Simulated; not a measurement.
**Screened interactions in MnBr2 (1T sheet)**

How strongly is the local Coulomb interaction screened in MnBr2 (1T sheet)?

Calculated with an electronic-structure code; non-magnetic LDA, then constrained RPA, plane waves, PAW.

## 1. Set-up

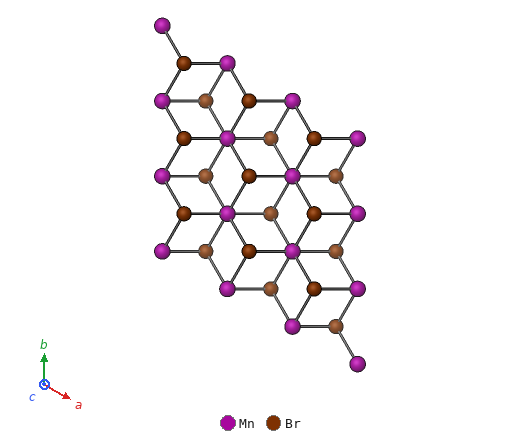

Start, viewed from above; manganese purple, bromine brown. 3×3×1 cells are drawn. Some periodic images of atoms are drawn too.

The cell holds 3 atoms: 1 Mn and 2 Br. Its edges and angles: a = 3.477 Å, b = 3.477 Å, c = 30.018 Å, α = 90.0°, β = 90.0°, γ = 120.0°. Vacuum lies along c.

Coordinates:

```cif
data_structure
_symmetry_space_group_name_H-M 'P 1'
_symmetry_Int_Tables_number 1
_cell_length_a 3.4766
_cell_length_b 3.4766
_cell_length_c 30.0176
_cell_angle_alpha 90.000
_cell_angle_beta 90.000
_cell_angle_gamma 120.000
_cell_volume 314.20
loop_
_atom_site_label
_atom_site_type_symbol
_atom_site_fract_x
_atom_site_fract_y
_atom_site_fract_z
_atom_site_occupancy
Mn1 Mn 0.00000 0.00000 0.31829 1
Br2 Br 0.33333 0.66667 0.36259 1
Br3 Br 0.66667 0.33333 0.27400 1
```

The structure was relaxed with LDA. The structure was generated from a model, not taken from a measurement. The runs that relaxed it are not among those shown. The program's search for lower electronic states was switched off, so nothing shows that the state found is the lowest. The default PAW set here is soft_2. Its files were made with PBE. The Coulomb interaction is cut off across the vacuum.

## 2. LDA bands and orbital weights

This step: DFT, LDA, plane waves, PAW.

Input file input.yaml:

```yaml
crystal:
  lattice:
    - [0.0, 2.458296, 2.458296]
    - [2.458296, -2.458296, 0.0]
    - [17.33064614, 17.33064614, -17.33064614]
  atoms:
    - { symbol: Mn, position: [0.0, 0.0, 0.3182933598] }
    - { symbol: Br, position: [0.3333333333, 0.6666666667, 0.3625912518] }
    - { symbol: Br, position: [0.6666666667, 0.3333333333, 0.2739954678] }
  periodic: [true, true, false]
kpoints:
  mp_grid: { grid: [12, 12, 1] }
  band_path:
    path:
      - [0.0, 0.0, 0.0]
      - [0.5, 0.0, 0.0]
      - [0.33333333, 0.33333333, 0.0]
      - [0.0, 0.0, 0.0]
    npoints: 10
hamiltonian:
  xc: lda
scf:
  occupations: { method: gaussian, width: 0.08 }
  n_extra_bands: 19
  max_iter: 150
  lower_state_search: "off"
output:
  eigenvalues: true
  forces: true
  stress: true
  fatbands: true
  write_density: true
  write_potential: true
  elf: true
  volumetric_format: npy
```

Launch:

```bash
$ dft run input.yaml --threads 4 --pin off --max-ram 14745MiB --backend cpu --events-out ev --progress --plain --runs-dir out
```

Numbers of over 12 decimals in the logs are rounded to 6 here.

Log:

```text
scf.n_extra_bands = 19 over 15 filled bands (N_el = 29.0): the run solves 34 bands
Engine: dft, aarch64-unknown-linux-gnu
Pseudopotentials: kind: paw
Pseudopotential: Mn, paw, valence charge 15, recommended cutoff 420 eV (normal), Mn.paw
Pseudopotential: Br, paw, valence charge 7, recommended cutoff 420 eV (normal), Br.paw
Functional definition: SPW92
  exchange = slater_x
  correlation = pw_c
Crystal: 3 atoms, lattice volume = 314.199 Å³
Basis set: ecut = 420 eV, 6131 PW (Γ)
Bands: 34, of which v1, the nominal top of the filled ones, is band 15 counted from 1 (14 counted from 0)
Symmetry: 12 space group operations
Space group: P-3m1 (ITA 164), of the structure as read, at distance tolerance 6.8e-5 Å
k-points: 19 of 144
Non-local potential: Mn, projectors of the file, l = 0: 3, l = 1: 2, l = 2: 3, l = 3: 1
Non-local potential: Br, projectors of the file, l = 0: 2, l = 1: 2, l = 2: 2
PAW form: soft (Blöchl's): semilocal exchange-correlation on the pseudo side does not see the compensation charge
PAW frozen core: Mn, regenerated for the run's functional, and the local potential with it (the file was generated under x = pbe(κ = 0.804, μ = 0.219515), c = pbe(β = 0.066725))
PAW frozen core: Br, regenerated for the run's functional, and the local potential with it (the file was generated under x = pbe(κ = 0.804, μ = 0.219515), c = pbe(β = 0.066725))
PAW one-centre angular grid: Mn, 590 points (default); XC on 64 Gauss nodes
PAW one-centre angular grid: Br, 110 points (default); XC on 64 Gauss nodes
Initial density: superposition of atomic densities (neutral atoms: chi_scale 0, normalization atom), corrected by the library's trained network
Initial wavefunctions: pseudopotential atomic-orbital guess
Functional: x = slater, c = lda
SCF iter   1: F=—  HF=-9229.294144 eV  |F-HF|=—  |Δ(HF+E_count)|=         —  Δρ=1.08e-2  dr2=9.28e-2  ethr=1.77e-3  ⟨swp⟩=11.9  Hψ=5396  notcnv=0  defer=143
preconditioner: auto → LDOS  [metal: Δε(μ)=0.035 eV  Ē_g=13.481 eV  σ=0.080 eV  W_gap=0.24  n_scr=16 (ndim 8)  ℏωp=9.6 eV  f_vac=0.780  D(μ)=9.44/eV (n_scr^D=76)  β→1.0]
SCF iter   2: F=—  HF=-9229.430223 eV  |F-HF|=—  |Δ(HF+E_count)|=   1.36e-1  Δρ=2.74e-2  dr2=6.58e-1  ethr=3.20e-4  ⟨swp⟩=2.5  Hψ=1210  notcnv=0  defer=259  recentre
SCF iter   3: F=—  HF=-9229.271690 eV  |F-HF|=—  |Δ(HF+E_count)|=   1.59e-1  Δρ=3.80e-3  dr2=1.18e-2  ethr=3.20e-4  ⟨swp⟩=2.8  Hψ=811  notcnv=0  defer=259
SCF iter   4: F=—  HF=-9229.268566 eV  |F-HF|=—  |Δ(HF+E_count)|=   3.12e-3  Δρ=7.10e-4  dr2=1.29e-3  ethr=4.08e-5  ⟨swp⟩=3.2  Hψ=1011  notcnv=0  defer=257
SCF iter   5: F=—  HF=-9229.268457 eV  |F-HF|=—  |Δ(HF+E_count)|=   1.09e-4  Δρ=3.81e-4  dr2=3.96e-4  ethr=4.43e-6  ⟨swp⟩=2.6  Hψ=645  notcnv=0  defer=257
SCF iter   6: F=—  HF=-9229.268443 eV  |F-HF|=—  |Δ(HF+E_count)|=   1.44e-5  Δρ=2.05e-4  dr2=1.67e-4  ethr=1.36e-6  ⟨swp⟩=1.5  Hψ=436  notcnv=0  defer=257
SCF iter   7: F=—  HF=-9229.268461 eV  |F-HF|=—  |Δ(HF+E_count)|=   1.81e-5  Δρ=1.71e-4  dr2=3.05e-5  ethr=5.75e-7  ⟨swp⟩=2.7  Hψ=561  notcnv=0  defer=257
SCF iter   8: F=—  HF=-9229.268531 eV  |F-HF|=—  |Δ(HF+E_count)|=   7.02e-5  Δρ=2.30e-5  dr2=9.93e-7  ethr=1.05e-7  ⟨swp⟩=1.7  Hψ=629  notcnv=0  defer=255
SCF iter   9: F=-9229.268532 eV  HF=-9229.268532 eV  |F-HF|=2.94e-9  |Δ(HF+E_count)|=   6.63e-7  Δρ=8.06e-6  dr2=7.72e-8  ethr=3.45e-10  ⟨swp⟩=29.8  Hψ=8402  notcnv=0
SCF 1 converged in 9 iterations: F = -9229.268532 eV  dr2 = 7.72e-8
  greatest PAW one-centre occupation: 1.001 electrons in one spin orbital (limit 2), on the Mn atom at site 0 (counted from 0), in its partial waves of l = 1
NSCF: frozen V_eff on 31 k-points
WARN: The output density's exchange-correlation potential varies sharply where the density is thin. Do not read a vacuum level from v_tot or v_xc, or from such a field of the output density. On a cell that repeats whose density bears no net charge and no dipole along the vacuum's axis use v_es (v_loc + v_h of the components); under efield.dipole_correction with no amplitude use v_es + v_field, which holds any externa [...]
SCF converged after 9 iterations
Free energy (F): -9229.268532 eV
Harris-Foulkes:  -9229.268532 eV  (|F-HF|=2.94e-9)
Internal energy: -9229.224226 eV  (E = F + TS)
E sigma→0 (E₀):  -9229.246379 eV
Entropy (-TS):   -0.044305 eV (-14.768 meV/atom)
Fermi energy:    -4.382331 eV
--- Per-component energies (eV) ---
  E_band       = -696.923814
  E_kinetic    = 580.946860
  E_local      = -48557.509361  (includes V_loc(G=0)·N_el)
  E_nonlocal   = 392.737892
  E_hartree    = 23785.686256
  E_xc         = -636.860745
  E_vxc        = -357.021719  (∫ρ·V_xc dr)
  E_paw        = -5566.427280  (= ΣΔE_a)
  E_vpaw       = -327.461595  (= ΣTr[D̂ρ^β])
  E_aug_tail   = -0.000013  (compensation charges beyond the density's cutoff)
  E_ewald      = 20771.405189
  E_core_change = 0.796976  (= ΣΔE_core)
  E_smearing   = -0.044305  (= −TS)
  E_closure    = 0.000000  (closes the sum)
  Σ components = -9229.268532   (vs F -9229.268532, Δ=0.00e0)
--- Forces (eV/Å), atoms counted from 1 ---
  atom   1  Mn    -0.00000000     0.00000000     0.00000000
  atom   2  Br     0.01051005     0.01051005    -0.01051005
  atom   3  Br    -0.01051005    -0.01051005     0.01051005
  max |Σ_I F_I| component: 5.20e-18 eV/Å
--- 2D stress c σ (N/m, compression-positive) ---
        0.081760      -0.040880       0.040880
       -0.040880       0.081760       0.040880
        0.040880       0.040880       0.081760
  P = ½ c Tr σ = 0.1226 N/m
--- Band table (eV; the first three rows and the last of 19) ---
  k-point 0: bands = [... 11 lower, -6.9179, -5.1931, -5.1931, -4.7428, -2.8632, -2.8632, -1.1426 (-1.1426°), -0.4420 (-0.4452°), ... 15 higher]
  k-point 1: bands = [... 11 lower, -7.1087, -5.1362, -5.0296, -4.6491, -3.1517, -2.9329, -0.9136 (-0.9137°), -0.3315 (-0.3345°), ... 15 higher]
  k-point 2: bands = [... 11 lower, -7.5069, -5.1630, -4.7309, -4.4673, -3.5583, -3.0681, -0.4103 (-0.4106°), -0.0338 (-0.0360°), ... 15 higher]
  k-point 18: bands = [... 11 lower, -8.7761, -4.9085, -4.3724, -4.3724, -3.3825, -3.3825, 1.3049, 2.3124, ... 15 higher]
  ° read free of the cell's end (the report's vacuum.weakly_bound_levels)
  °? not known for the slab's own: over its row's bound_up_to_ev there, or no deeper under its free states than its continued_xc_part_ev in size
```

The job ended after 7.4 s (4 threads of Arm Neoverse V2, shared host; peak memory 0.67 GiB; 29 s of CPU time).

Electronic bands along the path, in eV, zero at the Fermi level:

| point | band 12 | band 13 | band 14 | band 15 | band 16 | band 17 | band 18 | band 19 |
| --- | --- | --- | --- | --- | --- | --- | --- | --- |
| Γ | -2.54 | -0.81 | -0.81 | -0.36 | 1.52 | 1.52 | 3.24 | 3.94 |
| M | -4.15 | -1.09 | -0.10 | -0.02 | 1.40 | 1.52 | 4.26 | 4.78 |
| K | -4.39 | -0.53 | 0.01 | 0.01 | 1.00 | 1.00 | 5.69 | 6.69 |
| Γ | -2.54 | -0.81 | -0.81 | -0.36 | 1.52 | 1.52 | 3.24 | 3.94 |

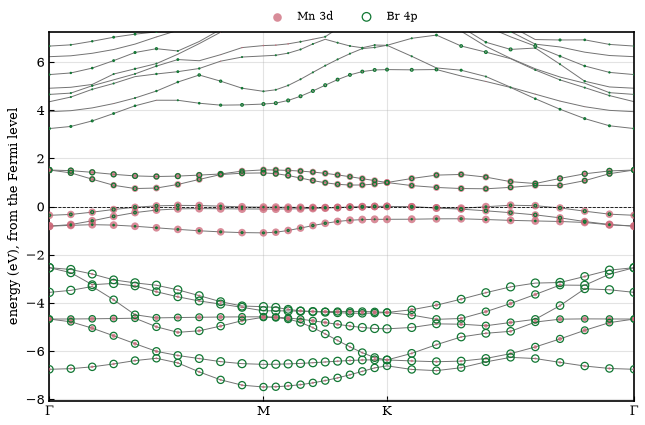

Electronic bands along the path; dots are coloured as in the legend, and their area grows with the weight.

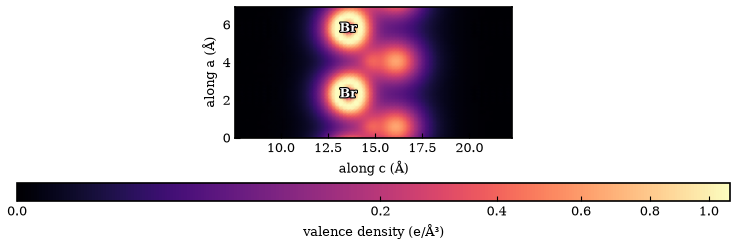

Valence density in the ca plane at fractional y = 0.333, with atoms of Br within 0.2 Å of it. It is the smooth field of the valence electrons, not physical close to the nuclei. The colour scale is stretched toward low values. The far vacuum is left out of the map.

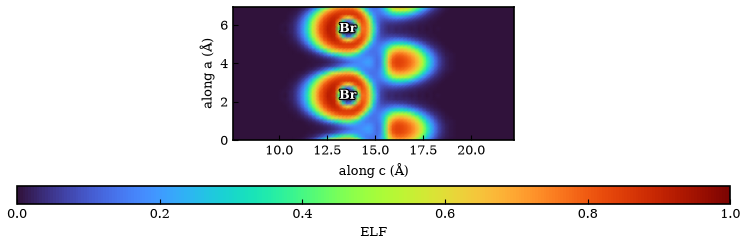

ELF in the ca plane at fractional y = 0.333, with atoms of Br within 0.2 Å of it. It is the smooth field of the valence electrons, not physical close to the nuclei. The far vacuum is left out of the map.

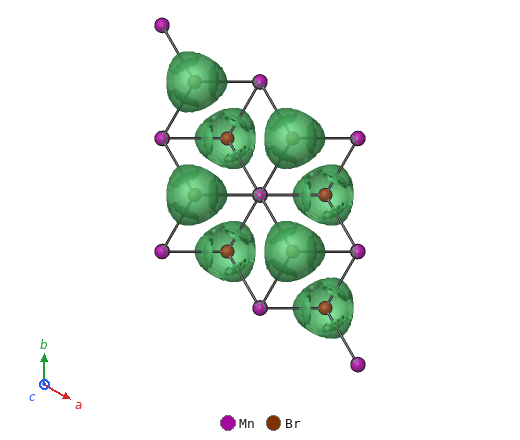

Surface of ELF = 0.84. 2×2×1 cells are drawn.

## 3. Constrained RPA: Mn t2g, bands v3 to v1, 6×6×1 mesh, medium accuracy

Constrained RPA screens the interaction with every transition except those inside the target bands, which a later many-body model would treat itself.

This step: constrained RPA on LDA, plane waves, PAW.

input.yaml, the sections that differ from step 2:

```yaml
kpoints:
  mp_grid: { grid: [12, 12, 1] }
output:
  crpa:
    kmesh: [6, 6, 1]
    target_bands: [v3, v1]
    projections: [{ species: Mn, l: d, shell: 3, orbitals: [dxz, dyz, dxy] }]
  local_orbitals:
    kmesh: [12, 12, 1]
    orbitals: [{ species: Mn, l: d, shell: 3, orbitals: [dxz, dyz, dxy] }]
    window: { bands: [v3, v1] }
    seedname: lo
# crystal, hamiltonian, scf: as in step 2
```

Log:

```text
[...]
Crystal: 3 atoms, lattice volume = 314.199 Å³
Basis set: ecut = 420 eV, 6131 PW (Γ)
Bands: 34, of which v1, the nominal top of the filled ones, is band 15 counted from 1 (14 counted from 0)
Symmetry: 12 space group operations
[...]
k-points: 19 of 144
[...]
SCF iter   1: F=—  HF=-9229.294219 eV  |F-HF|=—  |Δ(HF+E_count)|=         —  Δρ=1.08e-2  dr2=9.28e-2  ethr=1.77e-3  ⟨swp⟩=11.9  Hψ=5396  notcnv=0  defer=143
[...]
SCF iter   9: F=-9229.268532 eV  HF=-9229.268532 eV  |F-HF|=2.10e-9  |Δ(HF+E_count)|=   6.64e-7  Δρ=8.05e-6  dr2=7.67e-8  ethr=3.45e-10  ⟨swp⟩=19.1  Hψ=5903  notcnv=0
SCF 1 converged in 9 iterations: F = -9229.268532 eV  dr2 = 7.67e-8
[...]
NSCF: frozen V_eff on 22 k-points
[...]
cRPA screening: q 1/36
cRPA screening: q 2/36
cRPA screening: q 8/36 (q-point 3)
cRPA screening: q 14/36 (q-point 4)
cRPA screening: q 17/36 (q-point 8)
cRPA screening: q 23/36 (q-point 9)
cRPA screening: q 35/36 (q-point 15)
SCF converged after 9 iterations
Free energy (F): -9229.268532 eV
[...]
Internal energy: -9229.224227 eV  (E = F + TS)
E sigma→0 (E₀):  -9229.246379 eV
Entropy (-TS):   -0.044305 eV (-14.768 meV/atom)
Fermi energy:    -4.382332 eV
[...]
--- Band table (eV; the first three rows and the last of 19) ---
  k-point 0: bands = [... 11 lower, -6.9179, -5.1931, -5.1931, -4.7428, -2.8632, -2.8632, -1.1426, -0.4420, ... 15 higher]
  k-point 1: bands = [... 11 lower, -7.1087, -5.1362, -5.0296, -4.6491, -3.1517, -2.9329, -0.9136, -0.3315, ... 15 higher]
  k-point 2: bands = [... 11 lower, -7.5069, -5.1630, -4.7309, -4.4673, -3.5583, -3.0681, -0.4103, -0.0338, ... 15 higher]
  k-point 18: bands = [... 11 lower, -8.7761, -4.9085, -4.3724, -4.3724, -3.3825, -3.3825, 1.3049, 2.3124, ... 15 higher]
  the weakly bound empty levels are not read free of the cell's end (no_gap_told)
--- cRPA (band scheme, projected local orbitals): target bands 13..15 (1-based), 3 Wannier function(s), 6×6×1 mesh, 30 bands' worth read of 35 solved, ecut_chi 136.0 eV, v(q+G=0) probe_charge, pair densities all_electron ---
  χ-basis size per q: N_G = 1113..1152
  window electrons = 5.0000, filled by tetrahedron_uncorrected; constrained ε̄⁻¹(q = 0, 0) head = 0.543336; min gauge Gram eig = 0.7913
  Kanamori averages over each shell's own Wannier functions (sites counted from 0, functions from 1):
    Site 0, 3D, 3 of 5 d orbitals (Wannier functions 1, 2, 3; wannier90's mr 2, 3, 5):
      screened: U = 2.7106 eV, U' = 1.8788 eV, J = 0.3913 eV
      screened, to within: U = 3.8e-3 eV, U' = 3.8e-3 eV, J = 7.0e-4 eV
      bare: V = 17.0218 eV, V' = 15.7951 eV, J = 0.5934 eV
  Hermiticity witness max|P − P†| over intra, direct and exchange elements: 1.24e-14 eV (screened), 2.43e-17 eV (bare)
  Reality witness max|Im| over intra, direct and exchange elements: 3.34e-17 eV (screened), 6.55e-17 eV (bare)
```

Wall time 99 s (4 threads); peak memory 1.7 GiB.

This step gave:

| Item | Value |
| --- | --- |
| U | 2.711 eV |
| U prime (inter-orbital) | 1.879 eV |
| J | 0.3913 eV |
| bare V | 17.02 eV |
| bare J | 0.5934 eV |
| stated bound on U | 0.003788 eV |
| U over bare V | 0.1592 |
| electrons in the window | 5.000 |
| head of the constrained inverse dielectric matrix | 0.5433 |
| least eigenvalue of the projection's overlap | 0.7913 |
| target functions | 3 |
| bands in the sums | 30 |
| r.m.s. miss of the model bands | 8.80e-4 eV |
| width of the target bands | 1.146 eV |
| weight of the projected orbitals in the window | 0.9087 |

On the Mn t2g shell, screening brings the on-site interaction from 17.0 eV down to U = 2.71 eV.

Kanamori averages over each shell's functions. Crpa shells, by row:

| site | element | shell | orbitals | U (eV) | U' (eV) | J (eV) | bare V (eV) | bare V' (eV) | bare J (eV) | bound on U (eV) |
| --- | --- | --- | --- | --- | --- | --- | --- | --- | --- | --- |
| 1 | Mn | 3D | 3 | 2.711 | 1.879 | 0.3913 | 17.02 | 15.8 | 0.5934 | 0.003788 |

Density-density elements U_iijj, eV. U matrix, by row:

| orbital | Mn1 dxz | Mn1 dyz | Mn1 dxy |
| --- | --- | --- | --- |
| Mn1 dxz | 2.711 | 1.879 | 1.879 |
| Mn1 dyz | 1.879 | 2.711 | 1.879 |
| Mn1 dxy | 1.879 | 1.879 | 2.711 |

Exchange elements U_ijji, eV. J matrix, by row:

| orbital | Mn1 dxz | Mn1 dyz | Mn1 dxy |
| --- | --- | --- | --- |
| Mn1 dxz | - | 0.391 | 0.391 |
| Mn1 dyz | 0.391 | - | 0.391 |
| Mn1 dxy | 0.391 | 0.391 | - |

Projected local orbitals of the target window. Electronic bands along the path, in eV, zero at the Fermi level; # counts the bands kept:

| point | #1 | #2 | #3 |
| --- | --- | --- | --- |
| Γ | -0.81 | -0.81 | -0.36 |
| M | -1.09 | -0.10 | -0.02 |
| K | -0.53 | 0.01 | 0.01 |
| Γ | -0.81 | -0.81 | -0.36 |

The same for Kohn-Sham, solved directly:

| point | #1 | #2 | #3 |
| --- | --- | --- | --- |
| Γ | -0.81 | -0.81 | -0.36 |
| M | -1.09 | -0.10 | -0.02 |
| K | -0.53 | 0.01 | 0.01 |
| Γ | -0.81 | -0.81 | -0.36 |

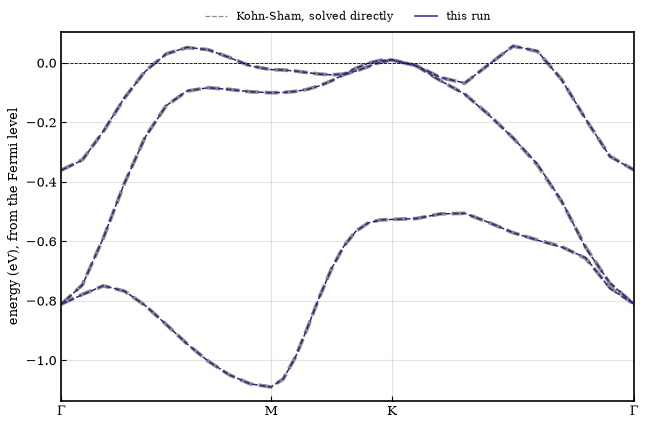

Electronic bands along the path; dashed: Kohn-Sham, solved directly.

Onsite levels, by row:

| orbital | level less Fermi level (eV) |
| --- | --- |
| Mn1 dxz | -0.3132 |
| Mn1 dyz | -0.3132 |
| Mn1 dxy | -0.3132 |

Largest distinct elements between sites. Hoppings, by row:

| from | to | cell | distance (Å) | t (eV) |
| --- | --- | --- | --- | --- |
| Mn1 dxz | Mn1 dxz | -1 -1 0 | 3.477 | -0.1852 |
| Mn1 dxz | Mn1 dxz | -2 -2 0 | 6.953 | -0.074 |
| Mn1 dxz | Mn1 dyz | 0 1 0 | 3.477 | 0.0655 |
| Mn1 dyz | Mn1 dyz | 1 1 0 | 3.477 | 0.0549 |
| Mn1 dyz | Mn1 dxy | 1 -1 0 | 6.022 | 0.0264 |
| Mn1 dxz | Mn1 dxy | -1 -1 0 | 3.477 | -0.0143 |
| Mn1 dyz | Mn1 dyz | 3 0 0 | 10.43 | -0.0114 |
| Mn1 dxy | Mn1 dxz | 2 2 0 | 6.953 | -0.0068 |
| Mn1 dyz | Mn1 dxy | -1 -3 0 | 9.198 | -0.0064 |
| Mn1 dxy | Mn1 dxy | 0 -4 0 | 13.91 | -0.0059 |
| Mn1 dxz | Mn1 dxy | -1 -3 0 | 9.198 | 0.0043 |
| Mn1 dxz | Mn1 dxy | 2 0 0 | 6.953 | 0.0036 |

(Continued in part 2 of 3.)

[Paths, hosts, dates, memory and timing lines, banners, echoed tables and standing remarks are left out of the program output.]

[Logs are printed without paths, hosts, clocks, repeated set-up lines and the standing remarks that a program may print on its own settings, such as how far it seeks lower states.]

[Runs of the session that timed out or met a known fault of the program may be left out.]

[Hosts, paths, dates, database ids (printed as entryN), source tags and the programs' standing remarks are cut or masked in the printed files.]
